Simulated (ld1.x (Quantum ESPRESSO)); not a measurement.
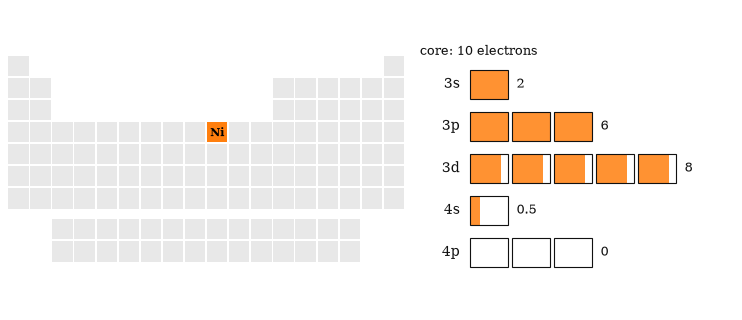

Fig. 1: Left, the place of nickel in the periodic table; right, the valence shells of the reference configuration: a box for each of the 2l + 1 orbitals, shaded by the share of the shell that is filled, with the electron count at the right. The shells are those of the unaltered input.

Run report: Ni, pseudopotential generation

- system: nickel (Ni, Z = 28), core [Ne], reference valence 3s2 3p6 3d8 4s0.5 4p0 (an ion of charge +1.5), valence charge 18. (This line and the method describe the unaltered input from which the odd one was made.)
- method: ultrasoft potential, PBE, scalar-relativistic, made with ld1.x (Quantum ESPRESSO) 7.5

Input:
```
 &input
   title='Ni', zed=28., rel=1, dft='PBE', iswitch=3,
   config='[Ar] 3d8 4s0.5 4p0',
   nld=3, rlderiv=1.60, eminld=-11.0, emaxld=5.0, deld=0.04
 /
 &inputp
   pseudotype=3, tm=.true., lloc=-1, rcloc=1.40,
   nlcc=.true., new_core_ps=.true., rcore=1.10,
   which_augfun='PSQ', rmatch_augfun_nc=.true.,
   file_pseudopw='Ni.UPF', file_wfcaegen='ae.wfc', file_wfcncgen='nc.wfc', file_beta='beta', file_chi='chi', file_wfcusgen='us.wfc'
 /
6
3S  1  0   2.00   0.00  1.10  1.40  0.0
4S  2  0   0.50   0.00  1.10  1.40  0.0
3P  2  1   6.00   0.00  1.10  1.45  0.0
4P  3  1   0.00   0.00  1.10  1.45  0.0
3D  3  2   8.00   0.00  0.30  0.30  0.0
3D  3  2   0.00   1.80  1.05  1.25  0.0
 &test
   configts(1)='3s2 3p6 3d8 4s0.5 4p0'
 /
```

Hardware: 1 CPU thread, shared host.

Command:
```bash
ld1.x < Ni.in > Ni.out
```

Output:
```
     Program LD1 v.7.5
     --------------------------- All-electron run ----------------------------

     Ni
     scalar relativistic calculation

     atomic number is 28.00
     dft =PBE   lsd =0 sic =0 latt =0  beta=0.20 tr2=1.0E-14
     Exchange-correlation= PBE
                           (   1   4   3   4   0   0   0)
     mesh =1195 r(mesh) =  98.77016 a.u. xmin = -7.00 dx = 0.01250
     1 Ry =  13.60569312 eV, c = 137.03599908

     n l     nl                  e(Ry)          e(Ha)          e(eV)
     1 0     1S 1( 2.00)      -604.6399      -302.3199     -8226.5447
     2 0     2S 1( 2.00)       -73.1924       -36.5962      -995.8336
     2 1     2P 1( 6.00)       -63.1142       -31.5571      -858.7125
     3 0     3S 1( 2.00)        -9.2087        -4.6043      -125.2903
     3 1     3P 1( 6.00)        -6.2943        -3.1472       -85.6385
     3 2     3D 1( 8.00)        -1.6897        -0.8448       -22.9889
     4 0     4S 1( 0.50)        -1.2729        -0.6364       -17.3180
     4 1     4P 1( 0.00)        -0.8242        -0.4121       -11.2134

     final scf error:  8.6E-15 reached in  34 iterations

     Etot =   -3039.832495 Ry,   -1519.916247 Ha,  -41359.028072 eV

     Ekin =    3082.097703 Ry,    1541.048851 Ha,   41934.075522 eV
     Encl =   -7268.803325 Ry,   -3634.401662 Ha,  -98897.107408 eV
     Eh   =    1272.726365 Ry,     636.363183 Ha,   17316.324355 eV
     Exc  =    -125.853238 Ry,     -62.926619 Ha,   -1712.320541 eV

     normalization and overlap integrals

     s(1S/1S) =  1.000000  <r> =   0.0541  <r2> =    0.0039  r(max) =   0.0353
     s(2S/2S) =  1.000000  <r> =   0.2449  <r2> =    0.0708  r(max) =   0.2055
     s(2P/2P) =  1.000000  <r> =   0.2153  <r2> =    0.0569  r(max) =   0.1641
     s(3S/3S) =  1.000000  <r> =   0.7406  <r2> =    0.6336  r(max) =   0.6410
     s(3P/3P) =  1.000000  <r> =   0.7790  <r2> =    0.7166  r(max) =   0.6491
     s(3D/3D) =  1.000000  <r> =   0.9802  <r2> =    1.2674  r(max) =   0.6331
     s(4S/4S) =  1.000000  <r> =   2.4433  <r2> =    6.8194  r(max) =   2.0757
     s(4P/4P) =  1.000000  <r> =   3.0377  <r2> =   10.5967  r(max) =   2.5353

     ------------------------ End of All-electron run ------------------------

     --------------------- Generating US pseudopotential ---------------------

      Generating local potential from pseudized AE potential:
      Matching radius rcloc =   1.4000

      Local pseudo, rcloc= 1.409 Estimated cut-off energy=    11.97 Ry

      Computing core charge for nlcc:

       r > 1.11 : true rho core
      Core charge pseudized with two Bessel functions
      Integrated core pseudo-charge :   0.01
      Wfc-us  3S rcutus= 1.409  Estimated cut-off energy=    28.15 Ry
      Wfc-us  4S rcutus= 1.409  Estimated cut-off energy=    58.30 Ry
      Wfc-us  3P rcutus= 1.445  Estimated cut-off energy=    41.10 Ry
      Wfc-us  4P rcutus= 1.445  Estimated cut-off energy=    78.17 Ry

      Wfc   3D  rcut= 0.299  Using Troullier-Martins method
      Wfc-us  3D rcutus= 1.243  Estimated cut-off energy=   129.61 Ry

     Message from routine find_qi:
     qmax not found

 %%%%%%%%%%%%%%%%%%%%%%%%%%%%%%%%%%%%%%%%%%%%%%%%%%%%%%%%%%%%%%%%%%%%%%%%%%%%%%
     Error in routine compute_q_3bess (1):
     problem with the q_i coefficients
 %%%%%%%%%%%%%%%%%%%%%%%%%%%%%%%%%%%%%%%%%%%%%%%%%%%%%%%%%%%%%%%%%%%%%%%%%%%%%%

     stopping ...
```

Outcome:

| quantity | value |
| --- | --- |
| outcome | ended with an error |
| wall time | 0.68 s |

What went wrong:

One thing in this input was made wrong on purpose: radius of 3D set to 0.30 bohr. The generator stopped with the message “compute_q_3bess: problem with the q_i coefficients”. In words: no Bessel wave vectors were found that match the logarithmic derivative at the chosen radius.
